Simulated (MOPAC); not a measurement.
## SnH₃O₂F: geometry relaxation

- system: SnH₃O₂F, SMILES [OH][SnH]([OH])[F]
- method: PM6, closed shell (MOPAC 23.2.5)

The geometry comes from this level: GFN2-xTB.

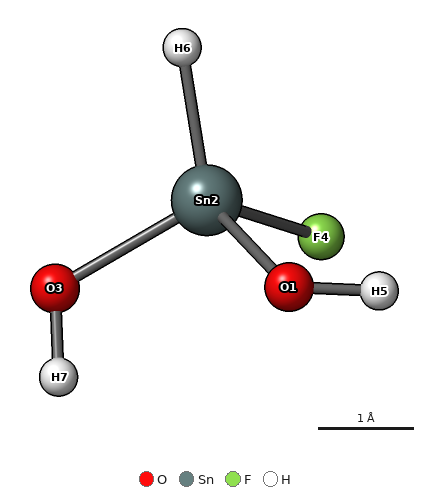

Figure 1. The structure as given in the input (ball-and-stick view, seen at a tilt; atoms are numbered from 1 in the order of the input). Sticks mark near contacts. Bond lengths as drawn: F–Sn 1.93 Å, H–O 0.96 Å, H–Sn 1.64 Å and O–Sn 1.89 to 1.91 Å.

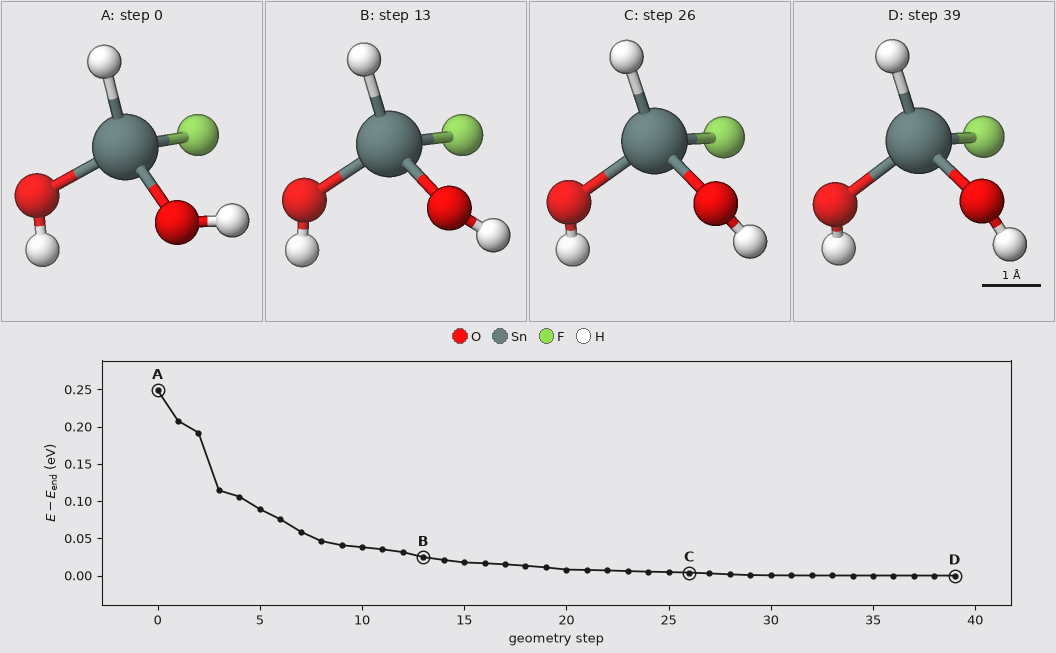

Figure 2. Frames of the relaxation (ball-and-stick view, seen at a tilt) above the curves, on which the letters mark them (steps are counted from 0).

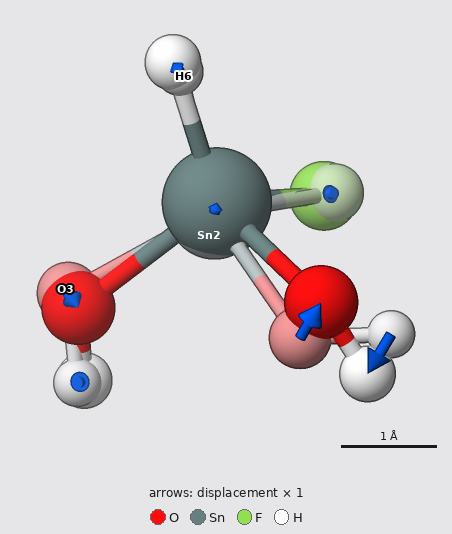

Figure 3. Start (faint) and end (solid) with the displacements as blue arrows, at true length (ball-and-stick view, seen at a tilt). The two geometries are laid on each other by the best rigid fit. The largest move after the best rigid fit is that of H5, 0.49 Å. Largest moves by element: H 0.49 Å, O 0.46 Å, F 0.19 Å, Sn 0.12 Å. Among the contacts that change: Sn2–F4 1.927 → 1.983 Å, O1–H5 0.959 → 0.925 Å, Sn2–O3 1.892 → 1.925 Å, Sn2–H6 1.642 → 1.664 Å. Among the angles that change: Sn2–O1–H5 115.2° → 126.8°, O1–Sn2–H6 121.8° → 114.4°, F4–Sn2–H6 108.6° → 115.7°. The energy falls by 0.249 eV in 39 geometry steps. The largest force component goes from 1 to 0.0028 eV/Å. (Atoms are counted from 1 in the order of the input.)

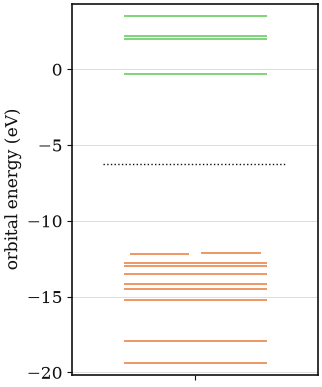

Figure 4. Orbital energies near the frontier; the dotted line parts filled from empty levels, and levels within 0.02 eV of each other stand side by side. Highest filled −12.15 eV, lowest empty −0.31 eV, 11.84 eV apart.

The input that produced these results follows, with the program's output.

Input (calc.mop):
```
PM6 GNORM=0.2 CYCLES=200 THREADS=1 AUX(PRECISION=6)
FH3O2Sn, PM6

O     -0.430890 +1     1.095330 +1    -1.067340 +1
Sn    -0.110920 +1     0.046780 +1     0.501920 +1
O      1.643440 +1    -0.641480 +1     0.335910 +1
F     -1.341420 +1    -1.405990 +1     0.201170 +1
H     -1.324140 +1     1.049650 +1    -1.412920 +1
H     -0.366790 +1     0.646450 +1     2.009010 +1
H      1.930710 +1    -0.790730 +1    -0.567760 +1
```

Run as:
```bash
mopac calc.mop
```

Output:
```
MOPAC v23.2.5
PM6 CALCULATION RESULTS

 *  PM6        - The PM6 Hamiltonian to be used
 *  THREADS=1  - MULTI-THREADING NOT USED
 *  CYCLES=    - DO A MAXIMUM OF 200 STEPS
 *  GNORM      - EXIT WHEN GRADIENT NORM DROPS BELOW 0.200
 *  AUX        - OUTPUT AUXILIARY INFORMATION
PM6 GNORM=0.2 CYCLES=200 THREADS=1 AUX(PRECISION=6)
 FH3O2Sn, PM6

   ATOM   CHEMICAL          X               Y               Z
  NUMBER   SYMBOL      (ANGSTROMS)     (ANGSTROMS)     (ANGSTROMS)

     1       O         -0.43089000  *   1.09533000  *  -1.06734000  *
     2      Sn         -0.11092000  *   0.04678000  *   0.50192000  *
     3       O          1.64344000  *  -0.64148000  *   0.33591000  *
     4       F         -1.34142000  *  -1.40599000  *   0.20117000  *
     5       H         -1.32414000  *   1.04965000  *  -1.41292000  *
     6       H         -0.36679000  *   0.64645000  *   2.00901000  *
     7       H          1.93071000  *  -0.79073000  *  -0.56776000  *

          CARTESIAN COORDINATES

    NO.       ATOM           X           Y           Z

     1         O         -0.4309      1.0953     -1.0673
     2        Sn         -0.1109      0.0468      0.5019
     3         O          1.6434     -0.6415      0.3359
     4         F         -1.3414     -1.4060      0.2012
     5         H         -1.3241      1.0496     -1.4129
     6         H         -0.3668      0.6465      2.0090
     7         H          1.9307     -0.7907     -0.5678

           Empirical Formula: H3 O2 Sn F  =     7 atoms

      MOLECULAR POINT GROUP   :   C1

      RHF CALCULATION, NO. OF DOUBLY OCCUPIED LEVELS = 13

          Geometry optimization using EF

          DIAGONAL MATRIX USED AS START HESSIAN

 CYCLE:     1 TIME:   0.000 TIME LEFT:  2.00D  GRAD.:    55.280 HEAT: -145.0264
 CYCLE:     2 TIME:   0.000 TIME LEFT:  2.00D  GRAD.:    63.992 HEAT: -145.9752
 CYCLE:     3 TIME:   0.000 TIME LEFT:  2.00D  GRAD.:    57.634 HEAT: -146.3424
 CYCLE:     4 TIME:   0.008 TIME LEFT:  2.00D  GRAD.:    25.761 HEAT: -148.1306
 CYCLE:     5 TIME:   0.000 TIME LEFT:  2.00D  GRAD.:    24.673 HEAT: -148.3231
 CYCLE:     6 TIME:   0.000 TIME LEFT:  2.00D  GRAD.:    11.199 HEAT: -148.7117
 CYCLE:     7 TIME:   0.000 TIME LEFT:  2.00D  GRAD.:    14.056 HEAT: -149.0233
 CYCLE:     8 TIME:   0.000 TIME LEFT:  2.00D  GRAD.:    13.001 HEAT: -149.4087
 CYCLE:     9 TIME:   0.008 TIME LEFT:  2.00D  GRAD.:     9.637 HEAT: -149.7000
 CYCLE:    10 TIME:   0.000 TIME LEFT:  2.00D  GRAD.:     5.216 HEAT: -149.8292
 CYCLE:    11 TIME:   0.000 TIME LEFT:  2.00D  GRAD.:     5.900 HEAT: -149.8905
 CYCLE:    12 TIME:   0.000 TIME LEFT:  2.00D  GRAD.:     6.137 HEAT: -149.9568
 CYCLE:    13 TIME:   0.000 TIME LEFT:  2.00D  GRAD.:     7.241 HEAT: -150.0434
 CYCLE:    14 TIME:   0.008 TIME LEFT:  2.00D  GRAD.:     9.125 HEAT: -150.1978
 CYCLE:    15 TIME:   0.000 TIME LEFT:  2.00D  GRAD.:     6.512 HEAT: -150.2868
 CYCLE:    16 TIME:   0.000 TIME LEFT:  2.00D  GRAD.:     8.745 HEAT: -150.3640
 CYCLE:    17 TIME:   0.000 TIME LEFT:  2.00D  GRAD.:     5.405 HEAT: -150.3887
 CYCLE:    18 TIME:   0.000 TIME LEFT:  2.00D  GRAD.:     3.488 HEAT: -150.4223
 CYCLE:    19 TIME:   0.008 TIME LEFT:  2.00D  GRAD.:     4.970 HEAT: -150.4655
 CYCLE:    20 TIME:   0.000 TIME LEFT:  2.00D  GRAD.:     4.303 HEAT: -150.5171
 CYCLE:    21 TIME:   0.000 TIME LEFT:  2.00D  GRAD.:     2.943 HEAT: -150.5854
 CYCLE:    22 TIME:   0.000 TIME LEFT:  2.00D  GRAD.:     2.421 HEAT: -150.5958
 CYCLE:    23 TIME:   0.000 TIME LEFT:  2.00D  GRAD.:     2.214 HEAT: -150.6102
 CYCLE:    24 TIME:   0.008 TIME LEFT:  2.00D  GRAD.:     2.814 HEAT: -150.6323
 CYCLE:    25 TIME:   0.000 TIME LEFT:  2.00D  GRAD.:     2.871 HEAT: -150.6494
 CYCLE:    26 TIME:   0.000 TIME LEFT:  2.00D  GRAD.:     3.338 HEAT: -150.6618
 CYCLE:    27 TIME:   0.000 TIME LEFT:  2.00D  GRAD.:     2.919 HEAT: -150.6779
 CYCLE:    28 TIME:   0.000 TIME LEFT:  2.00D  GRAD.:     2.956 HEAT: -150.7030
 CYCLE:    29 TIME:   0.008 TIME LEFT:  2.00D  GRAD.:     2.575 HEAT: -150.7331
 CYCLE:    30 TIME:   0.000 TIME LEFT:  2.00D  GRAD.:     2.857 HEAT: -150.7553
 CYCLE:    31 TIME:   0.000 TIME LEFT:  2.00D  GRAD.:     1.102 HEAT: -150.7622
 CYCLE:    32 TIME:   0.000 TIME LEFT:  2.00D  GRAD.:     1.415 HEAT: -150.7655
 CYCLE:    33 TIME:   0.000 TIME LEFT:  2.00D  GRAD.:     0.616 HEAT: -150.7675
 CYCLE:    34 TIME:   0.008 TIME LEFT:  2.00D  GRAD.:     0.395 HEAT: -150.7681
 CYCLE:    35 TIME:   0.000 TIME LEFT:  2.00D  GRAD.:     0.291 HEAT: -150.7684
 CYCLE:    36 TIME:   0.000 TIME LEFT:  2.00D  GRAD.:     0.302 HEAT: -150.7686
 CYCLE:    37 TIME:   0.000 TIME LEFT:  2.00D  GRAD.:     0.390 HEAT: -150.7690
 CYCLE:    38 TIME:   0.000 TIME LEFT:  2.00D  GRAD.:     0.439 HEAT: -150.7695
 CYCLE:    39 TIME:   0.000 TIME LEFT:  2.00D  GRAD.:     0.200 HEAT: -150.7699
 CYCLE:    40 TIME:   0.008 TIME LEFT:  2.00D  GRAD.:     0.139 HEAT: -150.7700

     GRADIENT =  0.13941 IS LESS THAN CUTOFF =  0.20000

 -------------------------------------------------------------------------------
 PM6 GNORM=0.2 CYCLES=200 THREADS=1 AUX(PRECISION=6)
 FH3O2Sn, PM6

     GEOMETRY OPTIMISED USING EIGENVECTOR FOLLOWING (EF).
     SCF FIELD WAS ACHIEVED

                              PM6 CALCULATION

          FINAL HEAT OF FORMATION =       -150.77000 KCAL/MOL =    -630.82169 KJ/MOL

          COSMO AREA              =        110.03 SQUARE ANGSTROMS
          COSMO VOLUME            =         97.31 CUBIC ANGSTROMS

          GRADIENT NORM           =          0.13941          =       0.05269 PER ATOM
          IONIZATION POTENTIAL    =         12.148117 EV
          HOMO LUMO ENERGIES (EV) =        -12.148 -0.311
          NO. OF FILLED LEVELS    =         13
          MOLECULAR WEIGHT        =        172.7109         POINT GROUP:  Cs

          MOLECULAR DIMENSIONS (Angstroms)

            Atom       Atom       Distance
            H     7    H     6     3.88190
            H     5    O     3     3.38634
            F     4    O     1     2.65663

          SCF CALCULATIONS        =         42

          WALL-CLOCK TIME         =      0.070 SECONDS
          COMPUTATION TIME        =      0.068 SECONDS

   ATOM   CHEMICAL          X               Y               Z
  NUMBER   SYMBOL      (ANGSTROMS)     (ANGSTROMS)     (ANGSTROMS)

     1       O         -0.58727018  *   1.20630415  *  -0.95567838  *
     2      Sn         -0.13015264  *   0.07943610  *   0.53599901  *
     3       O          1.62623641  *  -0.63838415  *   0.21289430  *
     4       F         -1.27313656  *  -1.50510303  *   0.19702496  *
     5       H         -0.71107526  *   0.94042081  *  -1.83342206  *
     6       H         -0.31769195  *   0.79936648  *   2.02490189  *
     7       H          1.87239060  *  -1.21296263  *  -0.46973230  *

                             CARTESIAN COORDINATES

   1    O       -0.587270183     1.206304146    -0.955678376
   2   Sn       -0.130152644     0.079436103     0.535999010
   3    O        1.626236414    -0.638384145     0.212894304
   4    F       -1.273136557    -1.505103034     0.197024960
   5    H       -0.711075262     0.940420812    -1.833422062
   6    H       -0.317691947     0.799366480     2.024901893
   7    H        1.872390600    -1.212962633    -0.469732303

           Empirical Formula: H3 O2 Sn F  =     7 atoms

      MOLECULAR POINT GROUP   :   Cs

                  EIGENVALUES
 -37.27743 -28.45912 -28.22366 -19.35429 -17.90025 -15.24776 -14.50998 -14.13793
 -13.52122 -12.94629 -12.75384 -12.16730 -12.14812  -0.31134   2.01354   2.20522
   3.53396   5.85942   5.91998

              NET ATOMIC CHARGES AND DIPOLE CONTRIBUTIONS

  ATOM NO.   TYPE          CHARGE      No. of ELECS.   s-Pop       p-Pop
    1          O          -0.852478        6.8525     1.73848     5.11400
    2         Sn           1.655260        2.3447     1.02116     1.32358
    3          O          -0.852303        6.8523     1.73872     5.11358
    4          F          -0.594571        7.5946     1.97867     5.61590
    5          H           0.349414        0.6506     0.65059
    6          H          -0.054696        1.0547     1.05470
    7          H           0.349373        0.6506     0.65063
 DIPOLE           X         Y         Z       TOTAL
 POINT-CHG.     0.380     1.937     2.343     3.064
 HYBRID         0.121    -0.772    -1.447     1.645
 SUM            0.501     1.165     0.896     1.553

          ATOMIC ORBITAL ELECTRON POPULATIONS

     Atom    s        px        py        pz
    1  O   1.73848   1.93750   1.75671   1.41980
    2 Sn   1.02116   0.37133   0.40052   0.55173
    3  O   1.73872   1.66707   1.75373   1.69278
    4  F   1.97867   1.86991   1.76481   1.98119
    5  H   0.65059
    6  H   1.05470
    7  H   0.65063

 *                    *
 * JOB ENDED NORMALLY *
 *                    *

 TOTAL JOB TIME:             0.07 SECONDS

 == MOPAC DONE ==
```

Trajectory as extended XYZ (Å, eV, eV/Å), 15 of the 40 frames kept, from step=0 to step=39:
```
7
Properties=species:S:1:pos:R:3:forces:R:3 step=0 energy=-6.28894
O    -0.4309    1.0953   -1.0673   -0.6317   0.1806  -0.2935
Sn   -0.1109    0.0468    0.5019    0.5353   0.5818   0.9349
O     1.6434   -0.6415    0.3359    0.3388  -0.1256  -0.7247
F    -1.3414   -1.4060    0.2012   -0.8861  -1.0335  -0.3104
H    -1.3241    1.0496   -1.4129    0.2644   0.2348  -0.3829
H    -0.3668    0.6464    2.0090   -0.1341   0.3888   0.5706
H     1.9307   -0.7907   -0.5678    0.5134  -0.2269   0.2059
7
Properties=species:S:1:pos:R:3:forces:R:3 step=3 energy=-6.42355
O    -0.4406    1.0911   -1.0941   -0.5063   0.1124   0.0019
Sn   -0.1088    0.0584    0.5438   -0.0966  -0.0641  -0.1823
O     1.6509   -0.6459    0.3011    0.2535  -0.0695  -0.5389
F    -1.3544   -1.4290    0.1706   -0.1530  -0.1508  -0.0223
H    -1.3085    1.0591   -1.5075    0.4784  -0.0230   0.0851
H    -0.3707    0.6789    2.0524   -0.0583   0.2418   0.2887
H     1.9618   -0.8247   -0.5929    0.0821  -0.0468   0.3678
7
Properties=species:S:1:pos:R:3:forces:R:3 step=6 energy=-6.46226
O    -0.4561    1.0970   -1.0707   -0.2868   0.1587  -0.0005
Sn   -0.1104    0.0615    0.5432   -0.1377  -0.2384  -0.1259
O     1.6613   -0.6473    0.2883    0.0505   0.0163  -0.1796
F    -1.3610   -1.4390    0.1678    0.0405   0.0664   0.0468
H    -1.2708    1.0518   -1.5495    0.2936  -0.0675   0.0815
H    -0.3723    0.7142    2.0498    0.0110   0.0967   0.0407
H     1.9919   -0.8613   -0.5714    0.0289  -0.0322   0.1370
7
Properties=species:S:1:pos:R:3:forces:R:3 step=8 energy=-6.49161
O    -0.4887    1.1320   -1.0193   -0.1762   0.1250  -0.1164
Sn   -0.1130    0.0519    0.5279    0.0574  -0.0794  -0.0493
O     1.6760   -0.6417    0.2828   -0.0083  -0.0182  -0.0847
F    -1.3683   -1.4456    0.1815    0.0356  -0.0084   0.0067
H    -1.1949    1.0271   -1.6195    0.1846  -0.0639   0.0728
H    -0.3705    0.7778    2.0040    0.0555  -0.0122   0.0272
H     2.0449   -0.9283   -0.5327   -0.1487   0.0571   0.1437
7
Properties=species:S:1:pos:R:3:forces:R:3 step=11 energy=-6.50274
O    -0.5235    1.1799   -0.9981   -0.0224  -0.0269   0.0032
Sn   -0.1071    0.0431    0.5164   -0.0902   0.1123   0.0093
O     1.6722   -0.6425    0.2854   -0.0962   0.0322   0.0687
F    -1.3696   -1.4560    0.1953    0.0995   0.0186  -0.0191
H    -1.1306    0.9926   -1.6722    0.0690  -0.0426  -0.0186
H    -0.3575    0.8040    1.9773    0.0685  -0.0623   0.0278
H     2.0626   -0.9673   -0.4835   -0.0281  -0.0312  -0.0715
7
Properties=species:S:1:pos:R:3:forces:R:3 step=14 energy=-6.51705
O    -0.5606    1.2061   -0.9955    0.0362  -0.0943   0.0785
Sn   -0.1046    0.0598    0.5193   -0.2016   0.0319   0.0000
O     1.6376   -0.6663    0.2861    0.0619   0.0364  -0.0606
F    -1.3340   -1.4648    0.1886    0.0590   0.0411  -0.0277
H    -1.0481    0.9220   -1.7365    0.0525  -0.0102   0.0017
H    -0.3094    0.7616    2.0139    0.0168   0.0286   0.0284
H     2.0361   -1.0072   -0.4711   -0.0248  -0.0335  -0.0205
7
Properties=species:S:1:pos:R:3:forces:R:3 step=17 energy=-6.52293
O    -0.5643    1.1904   -0.9892    0.0094  -0.0130   0.0467
Sn   -0.1111    0.0697    0.5269    0.0059  -0.0521   0.0155
O     1.6341   -0.6692    0.2740    0.0391   0.0677  -0.0138
F    -1.3204   -1.4610    0.1756   -0.0148  -0.0198  -0.0154
H    -1.0118    0.8991   -1.7498    0.0423  -0.0059  -0.0149
H    -0.2915    0.7578    2.0320    0.0026   0.0294  -0.0119
H     2.0226   -1.0298   -0.4793   -0.0846  -0.0063  -0.0063
7
Properties=species:S:1:pos:R:3:forces:R:3 step=20 energy=-6.53000
O    -0.5757    1.1730   -0.9728    0.0008   0.0226   0.0136
Sn   -0.1144    0.0682    0.5418   -0.0180   0.0408  -0.0155
O     1.6370   -0.6371    0.2495    0.0498  -0.0380  -0.0129
F    -1.3233   -1.4562    0.1537    0.0340  -0.0153   0.0533
H    -0.9079    0.8603   -1.7807    0.0098   0.0126  -0.0313
H    -0.2587    0.7950    2.0330   -0.0340  -0.0270  -0.0100
H     1.9682   -1.0908   -0.4823   -0.0424   0.0042   0.0028
7
Properties=species:S:1:pos:R:3:forces:R:3 step=22 energy=-6.53108
O    -0.5786    1.1782   -0.9732   -0.0130  -0.0002  -0.0278
Sn   -0.1164    0.0719    0.5403    0.0196  -0.0019  -0.0019
O     1.6363   -0.6441    0.2512    0.0128   0.0089   0.0077
F    -1.3158   -1.4599    0.1567    0.0130  -0.0201   0.0376
H    -0.8986    0.8575   -1.7867    0.0241   0.0347   0.0087
H    -0.2561    0.7834    2.0381   -0.0423   0.0035   0.0082
H     1.9601   -1.0934   -0.4845   -0.0142  -0.0250  -0.0325
7
Properties=species:S:1:pos:R:3:forces:R:3 step=25 energy=-6.53331
O    -0.5787    1.1892   -0.9714   -0.0088  -0.0272  -0.0133
Sn   -0.1237    0.0734    0.5390    0.0658  -0.0090  -0.0028
O     1.6494   -0.6427    0.2479   -0.0663  -0.0097  -0.0679
F    -1.3092   -1.4735    0.1696    0.0276   0.0076   0.0225
H    -0.8524    0.8775   -1.8048    0.0211   0.0269   0.0287
H    -0.2675    0.7835    2.0373   -0.0463   0.0094   0.0040
H     1.9235   -1.1204   -0.5009    0.0069   0.0020   0.0287
7
Properties=species:S:1:pos:R:3:forces:R:3 step=28 energy=-6.53641
O    -0.5766    1.1947   -0.9619   -0.0110   0.0024  -0.0237
Sn   -0.1246    0.0723    0.5364   -0.0396   0.0292  -0.0070
O     1.6412   -0.6355    0.2316   -0.0171  -0.0327  -0.0374
F    -1.3002   -1.4882    0.1862    0.0440   0.0205   0.0129
H    -0.7989    0.9214   -1.8191    0.0230  -0.0081   0.0469
H    -0.3074    0.8005    2.0231   -0.0020  -0.0200  -0.0147
H     1.9052   -1.1565   -0.4901    0.0027   0.0088   0.0230
7
Properties=species:S:1:pos:R:3:forces:R:3 step=31 energy=-6.53781
O    -0.5815    1.2039   -0.9576   -0.0115   0.0047  -0.0359
Sn   -0.1292    0.0801    0.5368   -0.0127  -0.0133   0.0044
O     1.6237   -0.6407    0.2156    0.0191  -0.0032  -0.0095
F    -1.2738   -1.5026    0.1958   -0.0087  -0.0074  -0.0051
H    -0.7294    0.9312   -1.8315    0.0073   0.0078   0.0311
H    -0.3223    0.7932    2.0278    0.0053   0.0109   0.0063
H     1.8749   -1.1967   -0.4810    0.0013   0.0004   0.0087
7
Properties=species:S:1:pos:R:3:forces:R:3 step=33 energy=-6.53793
O    -0.5822    1.2062   -0.9579   -0.0043  -0.0086   0.0026
Sn   -0.1302    0.0790    0.5377    0.0012   0.0029  -0.0039
O     1.6266   -0.6385    0.2132   -0.0034  -0.0005   0.0020
F    -1.2749   -1.5039    0.1957    0.0021   0.0030   0.0008
H    -0.7221    0.9301   -1.8309   -0.0004   0.0073  -0.0045
H    -0.3209    0.7996    2.0261    0.0045  -0.0040  -0.0018
H     1.8733   -1.2023   -0.4789    0.0003  -0.0001   0.0048
7
Properties=species:S:1:pos:R:3:forces:R:3 step=36 energy=-6.53796
O    -0.5832    1.2053   -0.9569   -0.0047   0.0008  -0.0089
Sn   -0.1298    0.0793    0.5368   -0.0068  -0.0003   0.0000
O     1.6256   -0.6389    0.2135    0.0041   0.0021   0.0033
F    -1.2743   -1.5039    0.1964   -0.0013  -0.0022  -0.0014
H    -0.7214    0.9346   -1.8316    0.0018   0.0034   0.0060
H    -0.3217    0.7985    2.0255    0.0057  -0.0003   0.0005
H     1.8741   -1.2035   -0.4765    0.0013  -0.0035   0.0006
7
Properties=species:S:1:pos:R:3:forces:R:3 step=39 energy=-6.53801
O    -0.5873    1.2063   -0.9557    0.0028   0.0022   0.0009
Sn   -0.1302    0.0794    0.5360   -0.0026   0.0003  -0.0001
O     1.6262   -0.6384    0.2129    0.0001   0.0020   0.0000
F    -1.2731   -1.5051    0.1970    0.0004  -0.0015  -0.0003
H    -0.7111    0.9404   -1.8334   -0.0018  -0.0008  -0.0010
H    -0.3177    0.7994    2.0249    0.0011  -0.0003   0.0001
H     1.8724   -1.2130   -0.4697    0.0000  -0.0019   0.0004
```

Key numbers:

```json
{"quantity": "outcome", "value": "converged"}
{"quantity": "heat of formation", "value": "−150.77 kcal/mol"}
{"quantity": "basis functions", "value": "19"}
{"quantity": "largest force", "value": "0.004 eV/Å"}
{"quantity": "HOMO", "value": "−12.15 eV"}
{"quantity": "LUMO", "value": "−0.31 eV"}
{"quantity": "dipole moment", "value": "1.55 D"}
{"quantity": "hardware", "value": "1 thread of Intel Xeon @ 2.50GHz (Skylake/Cascade Lake), 64 GiB of memory available, shared host"}
{"quantity": "peak memory", "value": "0.12 GiB"}
```

MOPAC's energies along a path are heats of formation.
